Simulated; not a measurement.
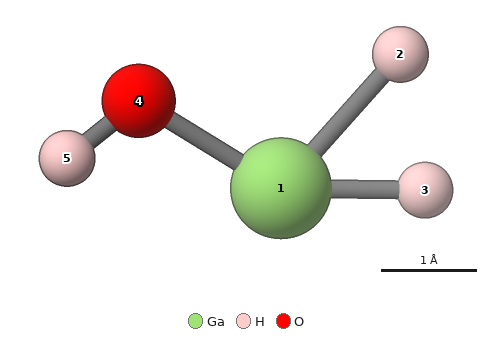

The input geometry (ball-and-stick view, seen on its broad side; atoms are numbered from 1 in the order of the input). Sticks mark near contacts. Bond lengths as drawn: Ga–H 1.53 to 1.89 Å, Ga–O 1.78 Å and H–O 0.97 Å.

# GaH₃O: molecular dynamics (part 1 of 5)

System: GaH₃O.
Method: RKS B3LYP/def2-SVP.

It belongs to a series of runs on one base structure; here: dynamics from the highest image of the converged band. Figures and captions count atoms from 1; the log counts them from 0 in places.

### Input
```yaml
crystal:
  periodic: [false, false, false]
  atoms:
    - { symbol: Ga, position_ang: [0.274694, -0.213007, -0.367182] }
    - { symbol: H, position_ang: [0.798397, 0.172157, 1.405811] }
    - { symbol: H, position_ang: [1.662297, 0.007472, 0.232213] }
    - { symbol: O, position_ang: [-1.493814, -0.307633, -0.153604] }
    - { symbol: H, position_ang: [-1.913273, -0.505691, -1.00224] }
basis:
  gaussian: { orbitals: def2-SVP }
hamiltonian:
  xc: b3lyp
md:
  timestep: 0.5
  n_steps: 200
  ensemble: nve
  temperature: 300.0
  initial_velocities: maxwell_boltzmann
  seed: 2387
```

Command:
```bash
dft run input.yaml --threads 1 --pin off --max-ram 2048MiB --backend cpu --events-out ev --progress --plain --runs-dir out
```

### Output
```
Engine: dft, aarch64-unknown-linux-gnu
Functional definition: B3LYP
  parameter a0 = 0.2
  parameter ax = 0.72
  parameter ac = 0.81
  exchange = (1 - a0 - ax)*slater_x + ax*b88_x + a0*exact_x
  correlation = (1 - ac)*vwn_rpa_c + ac*lyp_c
642 factors; integrals over basis functions are off by at most 3.5e-4 eV
mean field evaluation 1: about -54457.8998 eV, gradient 5.8e1 eV
mean field evaluation 2: about -54410.6184 eV, gradient 1.5e2 eV
mean field evaluation 4: about -54463.1959 eV, gradient 1.6e1 eV
mean field evaluation 8: about -54464.1736 eV, gradient 2.4e-1 eV
mean field -54464.17391083 eV, -2001.5214740799 hartree, gradient 4.8e-5 eV, S^2 0.000000; 0 other end points of the search recorded, 0 dependent functions left out
the calculation of the forces begins
reference -54464.17411378 eV, -2001.5214815383 hartree; 21, 21 occupied and 40, 40 virtual orbitals, 642 factors
md step     0: t =     0.00 fs  T =   300.0 K  F+E_penalty+E_count = -54464.17391083 eV  E_kin = 0.116334 eV  conserved = -54464.05757683 eV  (25 SCF iters)
these checks for a lower state are left out or cut short: starts, cluster_reference, orbital_swaps, neighbouring_geometries, increment
642 factors; integrals over basis functions are off by at most 3.6e-4 eV
mean field evaluation 16: about -54464.1642 eV, gradient 7.4e-1 eV
mean field -54464.17152684 eV, -2001.5213864700 hartree, gradient 5.0e-5 eV, S^2 0.000000; 0 other end points of the search recorded, 0 dependent functions left out
the calculation of the forces begins
reference -54464.17172961 eV, -2001.5213939218 hartree; 21, 21 occupied and 40, 40 virtual orbitals, 642 factors
md step     1: t =     0.50 fs  T =   294.0 K  F+E_penalty+E_count = -54464.17152684 eV  E_kin = 0.114013 eV  conserved = -54464.05751419 eV  (28 SCF iters)
[... from here on the SCF iterations and repeated set-up lines of each step are left out, up to the last step ...]
md step     2: t =     1.00 fs  T =   280.1 K  F+E_penalty+E_count = -54464.16595682 eV  E_kin = 0.108627 eV  conserved = -54464.05732946 eV  (27 SCF iters)
md step     3: t =     1.50 fs  T =   265.6 K  F+E_penalty+E_count = -54464.16009152 eV  E_kin = 0.102979 eV  conserved = -54464.05711248 eV  (27 SCF iters)
md step     4: t =     2.00 fs  T =   258.6 K  F+E_penalty+E_count = -54464.15728046 eV  E_kin = 0.100299 eV  conserved = -54464.05698191 eV  (27 SCF iters)
md step     5: t =     2.50 fs  T =   264.4 K  F+E_penalty+E_count = -54464.15954553 eV  E_kin = 0.102545 eV  conserved = -54464.05700027 eV  (28 SCF iters)
md step     6: t =     3.00 fs  T =   282.5 K  F+E_penalty+E_count = -54464.16665216 eV  E_kin = 0.109529 eV  conserved = -54464.05712335 eV  (27 SCF iters)
md step     7: t =     3.50 fs  T =   308.2 K  F+E_penalty+E_count = -54464.17676518 eV  E_kin = 0.119529 eV  conserved = -54464.05723595 eV  (27 SCF iters)
md step     8: t =     4.00 fs  T =   337.7 K  F+E_penalty+E_count = -54464.18817469 eV  E_kin = 0.130938 eV  conserved = -54464.05723632 eV  (27 SCF iters)
md step     9: t =     4.50 fs  T =   370.8 K  F+E_penalty+E_count = -54464.20086337 eV  E_kin = 0.143773 eV  conserved = -54464.05709030 eV  (27 SCF iters)
md step    10: t =     5.00 fs  T =   413.3 K  F+E_penalty+E_count = -54464.21708012 eV  E_kin = 0.160254 eV  conserved = -54464.05682632 eV  (27 SCF iters)
md step    11: t =     5.50 fs  T =   475.7 K  F+E_penalty+E_count = -54464.24094740 eV  E_kin = 0.184450 eV  conserved = -54464.05649757 eV  (28 SCF iters)
md step    12: t =     6.00 fs  T =   571.2 K  F+E_penalty+E_count = -54464.27765122 eV  E_kin = 0.221504 eV  conserved = -54464.05614687 eV  (27 SCF iters)
md step    13: t =     6.50 fs  T =   714.3 K  F+E_penalty+E_count = -54464.33276447 eV  E_kin = 0.276976 eV  conserved = -54464.05578818 eV  (27 SCF iters)
md step    14: t =     7.00 fs  T =   919.6 K  F+E_penalty+E_count = -54464.41201379 eV  E_kin = 0.356608 eV  conserved = -54464.05540570 eV  (26 SCF iters)
md step    15: t =     7.50 fs  T =  1203.2 K  F+E_penalty+E_count = -54464.52154126 eV  E_kin = 0.466571 eV  conserved = -54464.05497028 eV  (27 SCF iters)
md step    16: t =     8.00 fs  T =  1583.2 K  F+E_penalty+E_count = -54464.66843142 eV  E_kin = 0.613939 eV  conserved = -54464.05449231 eV  (27 SCF iters)
md step    17: t =     8.50 fs  T =  2079.8 K  F+E_penalty+E_count = -54464.86069776 eV  E_kin = 0.806523 eV  conserved = -54464.05417454 eV  (25 SCF iters)
md step    18: t =     9.00 fs  T =  2707.0 K  F+E_penalty+E_count = -54465.10448306 eV  E_kin = 1.049716 eV  conserved = -54464.05476694 eV  (27 SCF iters)
md step    19: t =     9.50 fs  T =  3443.1 K  F+E_penalty+E_count = -54465.39337194 eV  E_kin = 1.335158 eV  conserved = -54464.05821436 eV  (29 SCF iters)
md step    20: t =    10.00 fs  T =  4160.8 K  F+E_penalty+E_count = -54465.68150940 eV  E_kin = 1.613492 eV  conserved = -54464.06801788 eV  (29 SCF iters)
md step    21: t =    10.50 fs  T =  4524.7 K  F+E_penalty+E_count = -54465.84045189 eV  E_kin = 1.754584 eV  conserved = -54464.08586808 eV  (25 SCF iters)
md step    22: t =    11.00 fs  T =  4053.3 K  F+E_penalty+E_count = -54465.66618611 eV  E_kin = 1.571773 eV  conserved = -54464.09441303 eV  (25 SCF iters)
md step    23: t =    11.50 fs  T =  2929.1 K  F+E_penalty+E_count = -54465.18385126 eV  E_kin = 1.135848 eV  conserved = -54464.04800303 eV  (25 SCF iters)
md step    24: t =    12.00 fs  T =  2818.7 K  F+E_penalty+E_count = -54465.11592817 eV  E_kin = 1.093038 eV  conserved = -54464.02289040 eV  (25 SCF iters)
md step    25: t =    12.50 fs  T =  4327.6 K  F+E_penalty+E_count = -54465.76163904 eV  E_kin = 1.678172 eV  conserved = -54464.08346686 eV  (25 SCF iters)
md step    26: t =    13.00 fs  T =  5723.9 K  F+E_penalty+E_count = -54466.31525277 eV  E_kin = 2.219598 eV  conserved = -54464.09565466 eV  (25 SCF iters)
md step    27: t =    13.50 fs  T =  6102.1 K  F+E_penalty+E_count = -54466.44487385 eV  E_kin = 2.366259 eV  conserved = -54464.07861466 eV  (25 SCF iters)
md step    28: t =    14.00 fs  T =  5795.3 K  F+E_penalty+E_count = -54466.31243765 eV  E_kin = 2.247286 eV  conserved = -54464.06515140 eV  (24 SCF iters)
md step    29: t =    14.50 fs  T =  5254.3 K  F+E_penalty+E_count = -54466.09608886 eV  E_kin = 2.037516 eV  conserved = -54464.05857330 eV  (25 SCF iters)
md step    30: t =    15.00 fs  T =  4732.6 K  F+E_penalty+E_count = -54465.89106746 eV  E_kin = 1.835189 eV  conserved = -54464.05587809 eV  (25 SCF iters)
md step    31: t =    15.50 fs  T =  4341.0 K  F+E_penalty+E_count = -54465.73820011 eV  E_kin = 1.683348 eV  conserved = -54464.05485213 eV  (26 SCF iters)
md step    32: t =    16.00 fs  T =  4123.6 K  F+E_penalty+E_count = -54465.65347417 eV  E_kin = 1.599044 eV  conserved = -54464.05443044 eV  (26 SCF iters)
md step    33: t =    16.50 fs  T =  4098.6 K  F+E_penalty+E_count = -54465.64353855 eV  E_kin = 1.589369 eV  conserved = -54464.05416919 eV  (25 SCF iters)
md step    34: t =    17.00 fs  T =  4276.9 K  F+E_penalty+E_count = -54465.71243861 eV  E_kin = 1.658498 eV  conserved = -54464.05394087 eV  (25 SCF iters)
md step    35: t =    17.50 fs  T =  4666.8 K  F+E_penalty+E_count = -54465.86359239 eV  E_kin = 1.809695 eV  conserved = -54464.05389743 eV  (25 SCF iters)
md step    36: t =    18.00 fs  T =  5267.9 K  F+E_penalty+E_count = -54466.09746160 eV  E_kin = 2.042787 eV  conserved = -54464.05467479 eV  (25 SCF iters)
md step    37: t =    18.50 fs  T =  6044.9 K  F+E_penalty+E_count = -54466.40194724 eV  E_kin = 2.344073 eV  conserved = -54464.05787424 eV  (24 SCF iters)
md step    38: t =    19.00 fs  T =  6865.9 K  F+E_penalty+E_count = -54466.72910111 eV  E_kin = 2.662450 eV  conserved = -54464.06665069 eV  (24 SCF iters)
md step    39: t =    19.50 fs  T =  7397.9 K  F+E_penalty+E_count = -54466.95326084 eV  E_kin = 2.868755 eV  conserved = -54464.08450534 eV  (24 SCF iters)
md step    40: t =    20.00 fs  T =  7069.1 K  F+E_penalty+E_count = -54466.84412258 eV  E_kin = 2.741261 eV  conserved = -54464.10286157 eV  (27 SCF iters)
md step    41: t =    20.50 fs  T =  5657.5 K  F+E_penalty+E_count = -54466.26488884 eV  E_kin = 2.193883 eV  conserved = -54464.07100596 eV  (24 SCF iters)
md step    42: t =    21.00 fs  T =  4692.3 K  F+E_penalty+E_count = -54465.82812418 eV  E_kin = 1.819576 eV  conserved = -54464.00854790 eV  (25 SCF iters)
md step    43: t =    21.50 fs  T =  5739.9 K  F+E_penalty+E_count = -54466.29711660 eV  E_kin = 2.225831 eV  conserved = -54464.07128562 eV  (25 SCF iters)
md step    44: t =    22.00 fs  T =  7222.2 K  F+E_penalty+E_count = -54466.90400060 eV  E_kin = 2.800639 eV  conserved = -54464.10336206 eV  (24 SCF iters)
md step    45: t =    22.50 fs  T =  7601.7 K  F+E_penalty+E_count = -54467.03295756 eV  E_kin = 2.947798 eV  conserved = -54464.08515937 eV  (26 SCF iters)
md step    46: t =    23.00 fs  T =  7098.2 K  F+E_penalty+E_count = -54466.81974746 eV  E_kin = 2.752537 eV  conserved = -54464.06721013 eV  (26 SCF iters)
md step    47: t =    23.50 fs  T =  6291.9 K  F+E_penalty+E_count = -54466.49796662 eV  E_kin = 2.439884 eV  conserved = -54464.05808288 eV  (27 SCF iters)
md step    48: t =    24.00 fs  T =  5534.2 K  F+E_penalty+E_count = -54466.20047709 eV  E_kin = 2.146062 eV  conserved = -54464.05441501 eV  (27 SCF iters)
md step    49: t =    24.50 fs  T =  4978.7 K  F+E_penalty+E_count = -54465.98386086 eV  E_kin = 1.930656 eV  conserved = -54464.05320470 eV  (27 SCF iters)
md step    50: t =    25.00 fs  T =  4680.1 K  F+E_penalty+E_count = -54465.86778185 eV  E_kin = 1.814845 eV  conserved = -54464.05293657 eV  (28 SCF iters)
md step    51: t =    25.50 fs  T =  4652.1 K  F+E_penalty+E_count = -54465.85696335 eV  E_kin = 1.803974 eV  conserved = -54464.05298912 eV  (28 SCF iters)
md step    52: t =    26.00 fs  T =  4892.9 K  F+E_penalty+E_count = -54465.95060488 eV  E_kin = 1.897361 eV  conserved = -54464.05324369 eV  (27 SCF iters)
md step    53: t =    26.50 fs  T =  5390.2 K  F+E_penalty+E_count = -54466.14425436 eV  E_kin = 2.090209 eV  conserved = -54464.05404499 eV  (27 SCF iters)
md step    54: t =    27.00 fs  T =  6106.7 K  F+E_penalty+E_count = -54466.42457428 eV  E_kin = 2.368047 eV  conserved = -54464.05652754 eV  (27 SCF iters)
md step    55: t =    27.50 fs  T =  6935.1 K  F+E_penalty+E_count = -54466.75256783 eV  E_kin = 2.689305 eV  conserved = -54464.06326330 eV  (26 SCF iters)
md step    56: t =    28.00 fs  T =  7607.4 K  F+E_penalty+E_count = -54467.02818551 eV  E_kin = 2.950002 eV  conserved = -54464.07818306 eV  (26 SCF iters)
md step    57: t =    28.50 fs  T =  7602.0 K  F+E_penalty+E_count = -54467.04765490 eV  E_kin = 2.947917 eV  conserved = -54464.09973787 eV  (25 SCF iters)
md step    58: t =    29.00 fs  T =  6430.4 K  F+E_penalty+E_count = -54466.58537798 eV  E_kin = 2.493574 eV  conserved = -54464.09180379 eV  (25 SCF iters)
md step    59: t =    29.50 fs  T =  4987.5 K  F+E_penalty+E_count = -54465.95127778 eV  E_kin = 1.934046 eV  conserved = -54464.01723133 eV  (26 SCF iters)
md step    60: t =    30.00 fs  T =  5393.0 K  F+E_penalty+E_count = -54466.13600921 eV  E_kin = 2.091316 eV  conserved = -54464.04469310 eV  (27 SCF iters)
md step    61: t =    30.50 fs  T =  7001.2 K  F+E_penalty+E_count = -54466.81810401 eV  E_kin = 2.714923 eV  conserved = -54464.10318096 eV  (26 SCF iters)
md step    62: t =    31.00 fs  T =  7749.9 K  F+E_penalty+E_count = -54467.09817788 eV  E_kin = 3.005265 eV  conserved = -54464.09291335 eV  (26 SCF iters)
md step    63: t =    31.50 fs  T =  7424.4 K  F+E_penalty+E_count = -54466.95110608 eV  E_kin = 2.879030 eV  conserved = -54464.07207604 eV  (26 SCF iters)
md step    64: t =    32.00 fs  T =  6627.0 K  F+E_penalty+E_count = -54466.62993888 eV  E_kin = 2.569799 eV  conserved = -54464.06013962 eV  (26 SCF iters)
md step    65: t =    32.50 fs  T =  5801.0 K  F+E_penalty+E_count = -54466.30455266 eV  E_kin = 2.249516 eV  conserved = -54464.05503695 eV  (26 SCF iters)
md step    66: t =    33.00 fs  T =  5156.0 K  F+E_penalty+E_count = -54466.05261934 eV  E_kin = 1.999375 eV  conserved = -54464.05324473 eV  (27 SCF iters)
md step    67: t =    33.50 fs  T =  4770.9 K  F+E_penalty+E_count = -54465.90286927 eV  E_kin = 1.850064 eV  conserved = -54464.05280512 eV  (27 SCF iters)
md step    68: t =    34.00 fs  T =  4667.6 K  F+E_penalty+E_count = -54465.86288160 eV  E_kin = 1.810020 eV  conserved = -54464.05286137 eV  (27 SCF iters)
md step    69: t =    34.50 fs  T =  4845.0 K  F+E_penalty+E_count = -54465.93193017 eV  E_kin = 1.878777 eV  conserved = -54464.05315285 eV  (27 SCF iters)
md step    70: t =    35.00 fs  T =  5289.4 K  F+E_penalty+E_count = -54466.10502000 eV  E_kin = 2.051141 eV  conserved = -54464.05387867 eV  (27 SCF iters)
md step    71: t =    35.50 fs  T =  5967.1 K  F+E_penalty+E_count = -54466.36987800 eV  E_kin = 2.313938 eV  conserved = -54464.05594012 eV  (27 SCF iters)
md step    72: t =    36.00 fs  T =  6787.4 K  F+E_penalty+E_count = -54466.69355620 eV  E_kin = 2.632003 eV  conserved = -54464.06155308 eV  (26 SCF iters)
md step    73: t =    36.50 fs  T =  7521.8 K  F+E_penalty+E_count = -54466.99135956 eV  E_kin = 2.916806 eV  conserved = -54464.07455349 eV  (26 SCF iters)
md step    74: t =    37.00 fs  T =  7699.0 K  F+E_penalty+E_count = -54467.08145903 eV  E_kin = 2.985535 eV  conserved = -54464.09592443 eV  (25 SCF iters)
md step    75: t =    37.50 fs  T =  6752.7 K  F+E_penalty+E_count = -54466.71805376 eV  E_kin = 2.618550 eV  conserved = -54464.09950354 eV  (25 SCF iters)
md step    76: t =    38.00 fs  T =  5177.1 K  F+E_penalty+E_count = -54466.03889734 eV  E_kin = 2.007570 eV  conserved = -54464.03132778 eV  (26 SCF iters)
md step    77: t =    38.50 fs  T =  5136.3 K  F+E_penalty+E_count = -54466.01970487 eV  E_kin = 1.991750 eV  conserved = -54464.02795468 eV  (27 SCF iters)
md step    78: t =    39.00 fs  T =  6706.1 K  F+E_penalty+E_count = -54466.69908871 eV  E_kin = 2.600498 eV  conserved = -54464.09859038 eV  (26 SCF iters)
md step    79: t =    39.50 fs  T =  7703.1 K  F+E_penalty+E_count = -54467.08447683 eV  E_kin = 2.987121 eV  conserved = -54464.09735552 eV  (26 SCF iters)
md step    80: t =    40.00 fs  T =  7545.1 K  F+E_penalty+E_count = -54467.00144712 eV  E_kin = 2.925838 eV  conserved = -54464.07560863 eV  (23 SCF iters)
md step    81: t =    40.50 fs  T =  6794.9 K  F+E_penalty+E_count = -54466.69675170 eV  E_kin = 2.634936 eV  conserved = -54464.06181575 eV  (23 SCF iters)
md step    82: t =    41.00 fs  T =  5949.9 K  F+E_penalty+E_count = -54466.36292763 eV  E_kin = 2.307266 eV  conserved = -54464.05566210 eV  (25 SCF iters)
md step    83: t =    41.50 fs  T =  5258.7 K  F+E_penalty+E_count = -54466.09263222 eV  E_kin = 2.039221 eV  conserved = -54464.05341153 eV  (27 SCF iters)
md step    84: t =    42.00 fs  T =  4819.2 K  F+E_penalty+E_count = -54465.92158127 eV  E_kin = 1.868778 eV  conserved = -54464.05280349 eV  (24 SCF iters)
md step    85: t =    42.50 fs  T =  4660.5 K  F+E_penalty+E_count = -54465.86007695 eV  E_kin = 1.807266 eV  conserved = -54464.05281106 eV  (24 SCF iters)
md step    86: t =    43.00 fs  T =  4784.2 K  F+E_penalty+E_count = -54465.90829250 eV  E_kin = 1.855221 eV  conserved = -54464.05307128 eV  (24 SCF iters)
md step    87: t =    43.50 fs  T =  5178.6 K  F+E_penalty+E_count = -54466.06185109 eV  E_kin = 2.008170 eV  conserved = -54464.05368099 eV  (24 SCF iters)
md step    88: t =    44.00 fs  T =  5815.2 K  F+E_penalty+E_count = -54466.31038324 eV  E_kin = 2.255015 eV  conserved = -54464.05536821 eV  (24 SCF iters)
md step    89: t =    44.50 fs  T =  6618.7 K  F+E_penalty+E_count = -54466.62664112 eV  E_kin = 2.566597 eV  conserved = -54464.06004453 eV  (23 SCF iters)
md step    90: t =    45.00 fs  T =  7395.9 K  F+E_penalty+E_count = -54466.93927831 eV  E_kin = 2.867963 eV  conserved = -54464.07131557 eV  (23 SCF iters)
md step    91: t =    45.50 fs  T =  7726.1 K  F+E_penalty+E_count = -54467.08772958 eV  E_kin = 2.996028 eV  conserved = -54464.09170140 eV  (23 SCF iters)
md step    92: t =    46.00 fs  T =  7013.1 K  F+E_penalty+E_count = -54466.82283102 eV  E_kin = 2.719526 eV  conserved = -54464.10330465 eV  (22 SCF iters)
md step    93: t =    46.50 fs  T =  5413.9 K  F+E_penalty+E_count = -54466.14692119 eV  E_kin = 2.099397 eV  conserved = -54464.04752451 eV  (24 SCF iters)
md step    94: t =    47.00 fs  T =  4950.3 K  F+E_penalty+E_count = -54465.93481643 eV  E_kin = 1.919608 eV  conserved = -54464.01520817 eV  (24 SCF iters)
md step    95: t =    47.50 fs  T =  6380.1 K  F+E_penalty+E_count = -54466.56465247 eV  E_kin = 2.474073 eV  conserved = -54464.09057925 eV  (23 SCF iters)
md step    96: t =    48.00 fs  T =  7594.6 K  F+E_penalty+E_count = -54467.04594423 eV  E_kin = 2.945024 eV  conserved = -54464.10092021 eV  (23 SCF iters)
md step    97: t =    48.50 fs  T =  7619.9 K  F+E_penalty+E_count = -54467.03408866 eV  E_kin = 2.954847 eV  conserved = -54464.07924140 eV  (23 SCF iters)
md step    98: t =    49.00 fs  T =  6933.7 K  F+E_penalty+E_count = -54466.75238528 eV  E_kin = 2.688766 eV  conserved = -54464.06361885 eV  (23 SCF iters)
md step    99: t =    49.50 fs  T =  6080.2 K  F+E_penalty+E_count = -54466.41409785 eV  E_kin = 2.357763 eV  conserved = -54464.05633452 eV  (24 SCF iters)
md step   100: t =    50.00 fs  T =  5348.6 K  F+E_penalty+E_count = -54466.12766889 eV  E_kin = 2.074090 eV  conserved = -54464.05357938 eV  (24 SCF iters)
md step   101: t =    50.50 fs  T =  4857.4 K  F+E_penalty+E_count = -54465.93639275 eV  E_kin = 1.883611 eV  conserved = -54464.05278189 eV  (25 SCF iters)
md step   102: t =    51.00 fs  T =  4644.0 K  F+E_penalty+E_count = -54465.85358155 eV  E_kin = 1.800855 eV  conserved = -54464.05272655 eV  (25 SCF iters)
md step   103: t =    51.50 fs  T =  4712.9 K  F+E_penalty+E_count = -54465.88050942 eV  E_kin = 1.827566 eV  conserved = -54464.05294384 eV  (27 SCF iters)
md step   104: t =    52.00 fs  T =  5054.8 K  F+E_penalty+E_count = -54466.01359273 eV  E_kin = 1.960155 eV  conserved = -54464.05343791 eV  (25 SCF iters)
md step   105: t =    52.50 fs  T =  5646.4 K  F+E_penalty+E_count = -54466.24436222 eV  E_kin = 2.189571 eV  conserved = -54464.05479116 eV  (25 SCF iters)
md step   106: t =    53.00 fs  T =  6426.5 K  F+E_penalty+E_count = -54466.55070711 eV  E_kin = 2.492059 eV  conserved = -54464.05864803 eV  (24 SCF iters)
md step   107: t =    53.50 fs  T =  7232.9 K  F+E_penalty+E_count = -54466.87312301 eV  E_kin = 2.804790 eV  conserved = -54464.06833293 eV  (24 SCF iters)
md step   108: t =    54.00 fs  T =  7695.5 K  F+E_penalty+E_count = -54467.07143572 eV  E_kin = 2.984172 eV  conserved = -54464.08726417 eV  (23 SCF iters)
md step   109: t =    54.50 fs  T =  7218.9 K  F+E_penalty+E_count = -54466.90361388 eV  E_kin = 2.799343 eV  conserved = -54464.10427116 eV  (23 SCF iters)
md step   110: t =    55.00 fs  T =  5684.3 K  F+E_penalty+E_count = -54466.26807100 eV  E_kin = 2.204246 eV  conserved = -54464.06382450 eV  (23 SCF iters)
md step   111: t =    55.50 fs  T =  4835.8 K  F+E_penalty+E_count = -54465.88324474 eV  E_kin = 1.875246 eV  conserved = -54464.00799892 eV  (24 SCF iters)
md step   112: t =    56.00 fs  T =  6032.4 K  F+E_penalty+E_count = -54466.41831789 eV  E_kin = 2.339249 eV  conserved = -54464.07906890 eV  (24 SCF iters)
md step   113: t =    56.50 fs  T =  7435.0 K  F+E_penalty+E_count = -54466.98665853 eV  E_kin = 2.883138 eV  conserved = -54464.10352072 eV  (24 SCF iters)
md step   114: t =    57.00 fs  T =  7669.9 K  F+E_penalty+E_count = -54467.05742318 eV  E_kin = 2.974228 eV  conserved = -54464.08319479 eV  (23 SCF iters)
```

The B3LYP/def2-SVP dynamics run behind this (5 atoms in its input) needed 3.9 min (wall time) on one thread of Arm Neoverse V2, with a peak memory of 0.11 GiB. The host was shared, so the time is rough. The program was a development build.
